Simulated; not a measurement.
# Tc(0001) / 6.0 Å vacuum / Tc(0001): current against voltage, part 2 of 2

Wanted: I(V), the biased transmission and the potential profile of Tc(0001) / 6.0 Å vacuum / Tc(0001).

unnamed code; plane-wave DFT, PBE, PAW files; density and current solved under bias between two reservoirs (Landauer), atoms on ideal sites.

So far. Step 2 (Current against voltage): The biased cycles converged, and the potential of a lead differs from one period to the next by at most 64 meV, more than the few hundredths of an eV wanted.

**4. The same junction, with changed settings: output.current_voltage.bias = [-0.3, 0.8, 2.0]**

A repeat with a changed input, to see how far the result depends on it.

This step: plane-wave DFT, PBE, PAW files; density and current solved under bias between two reservoirs (Landauer), atoms on ideal sites; changed: output.current_voltage.bias = [-0.3, 0.8, 2.0].

Contents of input.yaml:

```yaml
crystal:
  lattice:
    - [2.74, 0.0, 0.0]
    - [-1.37, 2.3729096064, 0.0]
    - [0.0, 0.0, 68.378]
  atoms:
    - { symbol: Tc, position: [0.3333333333, 0.6666666667, 0.102372108] }
    - { symbol: Tc, position: [0.6666666667, 0.3333333333, 0.1345315745] }
    - { symbol: Tc, position: [0.3333333333, 0.6666666667, 0.166691041] }
    - { symbol: Tc, position: [0.6666666667, 0.3333333333, 0.1988505075] }
    - { symbol: Tc, position: [0.3333333333, 0.6666666667, 0.231009974] }
    - { symbol: Tc, position: [0.6666666667, 0.3333333333, 0.2631694405] }
    - { symbol: Tc, position: [0.3333333333, 0.6666666667, 0.295328907] }
    - { symbol: Tc, position: [0.6666666667, 0.3333333333, 0.3274883735] }
    - { symbol: Tc, position: [0.3333333333, 0.6666666667, 0.3596478399] }
    - { symbol: Tc, position: [0.6666666667, 0.3333333333, 0.3918073064] }
    - { symbol: Tc, position: [0.3333333333, 0.6666666667, 0.4239667729] }
    - { symbol: Tc, position: [0.6666666667, 0.3333333333, 0.4561262394] }
    - { symbol: Tc, position: [0.6666666667, 0.3333333333, 0.5438737606] }
    - { symbol: Tc, position: [0.3333333333, 0.6666666667, 0.5760332271] }
    - { symbol: Tc, position: [0.6666666667, 0.3333333333, 0.6081926936] }
    - { symbol: Tc, position: [0.3333333333, 0.6666666667, 0.6403521601] }
    - { symbol: Tc, position: [0.6666666667, 0.3333333333, 0.6725116265] }
    - { symbol: Tc, position: [0.3333333333, 0.6666666667, 0.704671093] }
    - { symbol: Tc, position: [0.6666666667, 0.3333333333, 0.7368305595] }
    - { symbol: Tc, position: [0.3333333333, 0.6666666667, 0.768990026] }
    - { symbol: Tc, position: [0.6666666667, 0.3333333333, 0.8011494925] }
    - { symbol: Tc, position: [0.3333333333, 0.6666666667, 0.833308959] }
    - { symbol: Tc, position: [0.6666666667, 0.3333333333, 0.8654684255] }
    - { symbol: Tc, position: [0.3333333333, 0.6666666667, 0.897627892] }
kpoints:
  mp_grid: { grid: [8, 8, 1] }
hamiltonian:
  xc: pbe
scf:
  occupations: { method: fermi_dirac, width: 0.1 }
  max_iter: 80
output:
  current_voltage:
    leads: [[5, 7], [17, 19]]
    bias: [-0.3, 0.8, 2.0]
    kmesh: [24, 24]
    de: 0.036
    electrode_ends: [11, 12]
  write_potential: true
  write_density: true
  volumetric_format: npy
```

Launch:

```sh
$ dft run input.yaml --threads 4 --pin off --max-ram 15360MiB --backend cpu --events-out ev --progress --plain --runs-dir out
```

Numbers of over 12 decimals in the logs are rounded to 6 here.

The log of the run:

```text
[...]
Crystal: 24 atoms, lattice volume = 444.578 Å³
Basis set: ecut = 500 eV, 10953 PW (Γ)
Bands: 216, of which v1, the nominal top of the filled ones, is band 180 counted from 1 (179 counted from 0)
Symmetry: 12 space group operations
[...]
k-points: 10 of 64 (time reversal used)
[...]
SCF iter   1: F=—  HF=-129558.390038 eV  |F-HF|=—  |Δ(HF+E_count)|=         —  Δρ=5.88e-2  dr2=3.62e2  ethr=3.10e-3  ⟨swp⟩=6.8  Hψ=8421  notcnv=0  defer=2
[...]
SCF iter  10: F=-129549.438184 eV  HF=-129549.438184 eV  |F-HF|=8.29e-9  |Δ(HF+E_count)|=   3.75e-8  Δρ=1.32e-6  dr2=1.16e-8  ethr=2.78e-11  ⟨swp⟩=7.3  Hψ=6476  notcnv=0
SCF 1 converged in 10 iterations: F = -129549.438184 eV  dr2 = 1.16e-8
[...]
bias +0 V, iteration  1: dr2 2.39e-1 eV, mean Fermi level 16.2971 eV
bias +0 V, iteration  2: dr2 2.29e-3 eV, mean Fermi level 16.2988 eV
bias +0 V, iteration  3: dr2 8.02e-5 eV, mean Fermi level 16.2989 eV
bias +0 V, iteration  4: dr2 4.37e-6 eV, mean Fermi level 16.2988 eV
bias +0 V, iteration  5: dr2 1.48e-7 eV, mean Fermi level 16.2989 eV
bias +0 V, iteration  6: dr2 1.21e-8 eV, mean Fermi level 16.2989 eV
bias -0.3 V, iteration  1: dr2 3.14e2 eV, mean Fermi level 16.3004 eV
bias -0.3 V, iteration  2: dr2 1.01e1 eV, mean Fermi level 16.2969 eV
bias -0.3 V, iteration  3: dr2 1.77e-1 eV, mean Fermi level 16.2986 eV
bias -0.3 V, iteration  4: dr2 4.28e-4 eV, mean Fermi level 16.2985 eV
bias -0.3 V, iteration  5: dr2 1.17e-5 eV, mean Fermi level 16.2985 eV
bias -0.3 V, iteration  6: dr2 3.27e-7 eV, mean Fermi level 16.2985 eV
bias -0.3 V, iteration  7: dr2 3.85e-8 eV, mean Fermi level 16.2985 eV
bias +0.8 V, iteration  1: dr2 1.47e2 eV, mean Fermi level 16.3004 eV
bias +0.8 V, iteration  2: dr2 5.54e0 eV, mean Fermi level 16.3026 eV
bias +0.8 V, iteration  3: dr2 4.67e-1 eV, mean Fermi level 16.3037 eV
bias +0.8 V, iteration  4: dr2 6.43e-3 eV, mean Fermi level 16.3048 eV
bias +0.8 V, iteration  5: dr2 3.09e-5 eV, mean Fermi level 16.3048 eV
bias +0.8 V, iteration  6: dr2 2.78e-5 eV, mean Fermi level 16.3047 eV
bias +0.8 V, iteration  7: dr2 4.04e-7 eV, mean Fermi level 16.3047 eV
bias +0.8 V, iteration  8: dr2 6.46e-8 eV, mean Fermi level 16.3047 eV
bias +2 V, iteration  1: dr2 6.28e2 eV, mean Fermi level 16.3107 eV
bias +2 V, iteration  2: dr2 4.15e1 eV, mean Fermi level 16.2953 eV
bias +2 V, iteration  3: dr2 2.87e0 eV, mean Fermi level 16.3047 eV
bias +2 V, iteration  4: dr2 1.01e-1 eV, mean Fermi level 16.3024 eV
bias +2 V, iteration  5: dr2 4.66e-3 eV, mean Fermi level 16.3025 eV
bias +2 V, iteration  6: dr2 4.80e-4 eV, mean Fermi level 16.3023 eV
bias +2 V, iteration  7: dr2 3.91e-5 eV, mean Fermi level 16.3024 eV
bias +2 V, iteration  8: dr2 2.24e-6 eV, mean Fermi level 16.3024 eV
bias +2 V, iteration  9: dr2 7.96e-7 eV, mean Fermi level 16.3024 eV
bias +2 V, iteration 10: dr2 1.13e-7 eV, mean Fermi level 16.3024 eV
bias +2 V, iteration 11: dr2 1.23e-8 eV, mean Fermi level 16.3024 eV
transmission: 286 of 2745 steps passed
transmission: 556 of 2745 steps passed
[...]
transmission: 2745 of 2745 steps passed
[...]
SCF converged after 10 iterations
Free energy (F): -129549.438184 eV
[...]
Internal energy: -129548.649782 eV  (E = F + TS)
E sigma→0 (E₀):  -129549.043983 eV
Entropy (-TS):   -0.788402 eV (-32.850 meV/atom)
Fermi energy:    16.291874 eV
[...]
--- Band table (eV; the first three rows and the last of 10) ---
  k-point 0: bands = [... 176 lower, 15.2909, 15.2909, 15.2909, 15.2909, 15.3967, 15.3967, 15.3967, 15.3967, ... 32 higher]
  k-point 1: bands = [... 176 lower, 15.4411, 15.4411, 15.4790, 15.4791, 15.5393, 15.5759, 15.5759, 15.5813, ... 32 higher]
  k-point 2: bands = [... 176 lower, 15.7546, 15.7547, 15.8504, 15.8504, 16.0888, 16.0888, 16.3263, 16.3263, ... 32 higher]
  k-point 9: bands = [... 176 lower, 16.1507, 16.1509, 16.2508, 16.2511, 16.4263, 16.4267, 16.7502, 16.7508, ... 32 higher]
--- Current–voltage curve ---
[...]
electrodes : end at 31.19 and 37.19 Å
  density    : 389 bands, filled at a thermal energy of 1.000e-1 eV; current at 300 K
[...]
-0.3    -5.8691e-7          -5.7934e-7           -5.9691e-7       1.4613e-8     -0.291          -3.47e-3           56.8   7
[...]
At 0 V the conductance is 4.2757e-6 S, 6.5762e13 S/m².
```

Elapsed: 15 min, on 4 threads of Intel Xeon 6975P-C (Granite Rapids), shared host; peak memory 5.3 GiB; 46 min of CPU time.

Numbers from this step:

| Item | Value |
| --- | --- |
| current at -0.3 V | -5.87e-7 A |
| voltage drop at -0.3 V | -0.2910 V |
| current at 0.8 V | 1.82e-6 A |
| voltage drop at 0.8 V | 0.7793 V |
| current at 2 V | 3.61e-6 A |
| I/V at the lowest positive bias, per cell | 0.02931 G₀ |

Cell area 6.502 Å². Table of current through one cell, I by bias:

```csv
bias (V),"current through one cell, I (μA)"
-0.300,-0.587
0.000,0
0.800,1.82
2.000,3.61
```

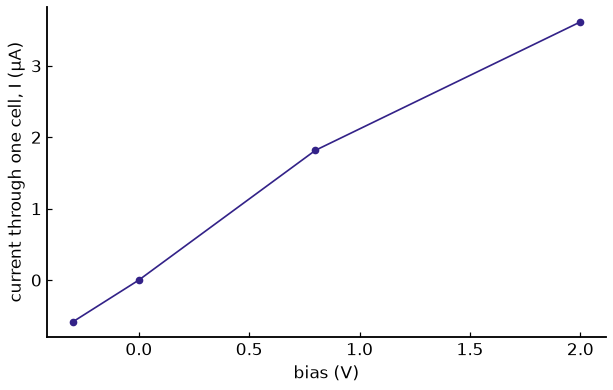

Current through one cell, I against bias.

Curves for up to five of the biases; the window between the two Fermi levels is ±V/2. Transmission per spin, zone mean against energy, zero at the mean Fermi level; read off at these points:

```
energy (eV)     0 V  -0.3 V   0.8 V     2 V
      -1.20       -       -       -  0.0147
      -1.00       -       -       -  0.0155
      -0.80       -       -       -  0.0166
      -0.60       -       -  0.0156  0.0228
      -0.40       -  0.0240  0.0170  0.0260
      -0.29       -  0.0270  0.0219  0.0377
      -0.20  0.0430  0.0179  0.0295  0.0204
      -0.14  0.0390  0.0269  0.0445  0.0304
      -0.07  0.0256  0.0375  0.0267  0.0252
       0.00  0.0662  0.0292  0.0335  0.0260
       0.04  0.0677  0.0168  0.0378  0.0211
       0.07  0.0502  0.0151  0.0525  0.0223
       0.11  0.0593  0.0245  0.0369  0.0193
       0.20  0.0296  0.0192  0.0252  0.0158
       0.25  0.0422  0.0209  0.0236  0.0170
       0.40       -  0.0283  0.0271  0.0461
       0.43       -  0.0221  0.0281  0.0476
       0.60       -       -  0.0194  0.0274
       0.80       -       -       -  0.0142
       1.00       -       -       -  0.0252
       1.20       -       -       -  0.0176
```

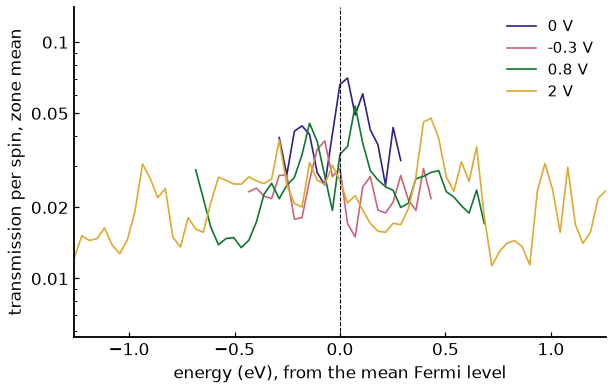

Transmission per spin, zone mean against energy.

The open channels of the leads at 0 V, zone mean by energy, zero at the Fermi level:

| energy (eV) | channels left | channels right |
| --- | --- | --- |
| -0.288 | 1.58 | 1.58 |
| -0.252 | 1.52 | 1.52 |
| -0.216 | 1.51 | 1.51 |
| -0.180 | 1.49 | 1.49 |
| -0.144 | 1.52 | 1.52 |
| -0.108 | 1.52 | 1.52 |
| -0.072 | 1.46 | 1.46 |
| -0.036 | 1.45 | 1.45 |
| 0.000 | 1.42 | 1.42 |
| 0.036 | 1.46 | 1.46 |
| 0.072 | 1.44 | 1.44 |
| 0.108 | 1.47 | 1.47 |
| 0.144 | 1.53 | 1.53 |
| 0.180 | 1.47 | 1.47 |
| 0.216 | 1.39 | 1.39 |
| 0.252 | 1.49 | 1.49 |
| 0.288 | 1.46 | 1.46 |

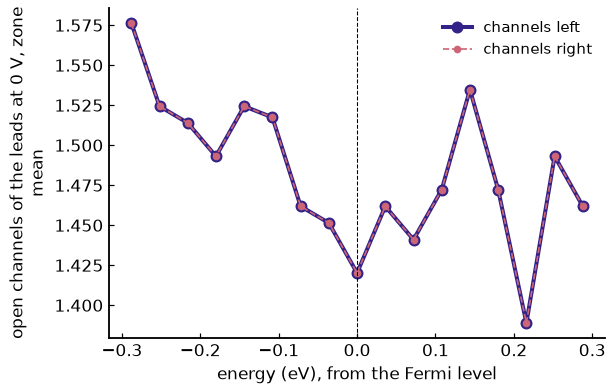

Open channels of the leads at 0 V, zone mean, plotted against energy.

Hartree potential energy less that at 0 V, planar mean against z:

| z (Å) | -0.3 V (eV) | 0.8 V (eV) | 2 V (eV) |
| --- | --- | --- | --- |
| 5 | -0.140 | 0.381 | 0.945 |
| 10 | -0.150 | 0.406 | 1.00 |
| 15 | -0.150 | 0.404 | 1.000 |
| 20 | -0.148 | 0.399 | 0.989 |
| 25 | -0.144 | 0.390 | 0.978 |
| 30 | -0.139 | 0.371 | 0.959 |
| 35 | 0.0747 | -0.243 | -0.563 |
| 40 | 0.143 | -0.384 | -0.976 |
| 45 | 0.144 | -0.384 | -0.979 |
| 50 | 0.147 | -0.389 | -0.988 |
| 55 | 0.149 | -0.393 | -0.994 |
| 60 | 0.150 | -0.394 | -0.996 |
| 65 | 0.0988 | -0.262 | -0.656 |

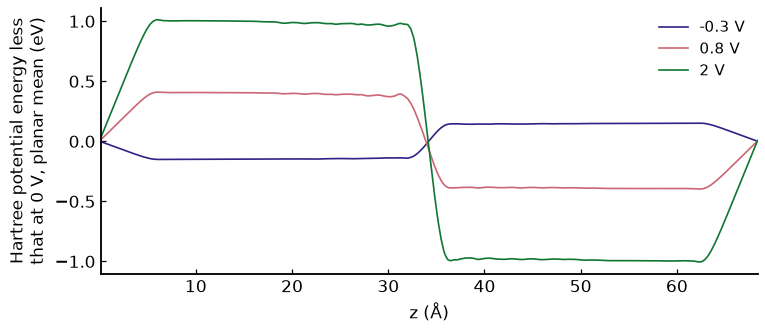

Hartree potential energy less that at 0 V, planar mean, plotted against z.

The currents are -5.87e-7 A at -0.3 V, 1.82e-6 A at 0.8 V and 3.61e-6 A at 2 V.

**5. Outcome**

```json
{
  "conductance at 0 V": "6.6e13 S/m²",
  "current density at 0.3 V": "9.04e12 A/m²",
  "current density at 0.6 V": "1.98e13 A/m²",
  "current density at 1 V": "3.34e13 A/m²",
  "current density at 1.5 V": "4.72e13 A/m²",
  "current density at 2 V": "5.56e13 A/m²",
  "voltage drop at 2 V": "1.96 V"
}
```

In words: The junction passes 5.6e13 A/m² at 2 V and has a conductance of 6.6e13 S/m² at 0 V. With 0.055 G0 per surface cell the junction lies between tunnelling and contact. 98.2 % of the bias falls between the cuts in the two leads at 2 V, the rest at the reservoirs. I/V changes by a factor of 0.92 from 0.3 to 2 V: the curve is uneven, with I/V off by more between them. I/V reads 1, 1.1, 1.1, 1.0 and 0.92 of its value at 0.3 V along the sweep, and the conductance at 0 V is 2.2 of it. The conductance at 0 V is 2.2 times I/V at 0.3 V: the 0 V transmission averaged over ±0.15 eV is 0.047; the step from there to 0.025 is the change of the transmission under bias. At such a bias the atoms are still frozen at their places and the functional is that of the ground state; both are approximations. The leads' potential fails to repeat by up to 64 meV, more than the few hundredths of an eV wanted. On every other k-point the current differs by up to 15 % (at 1 V), so the mesh isn't converged.

[Logs are printed without paths, hosts, clocks, repeated set-up lines and the standing remarks that a program may print on its own settings, such as how far it seeks lower states.]

[Hosts, paths, dates, database ids (printed as entryN), source tags and the programs' standing remarks are cut or masked in the printed files.]
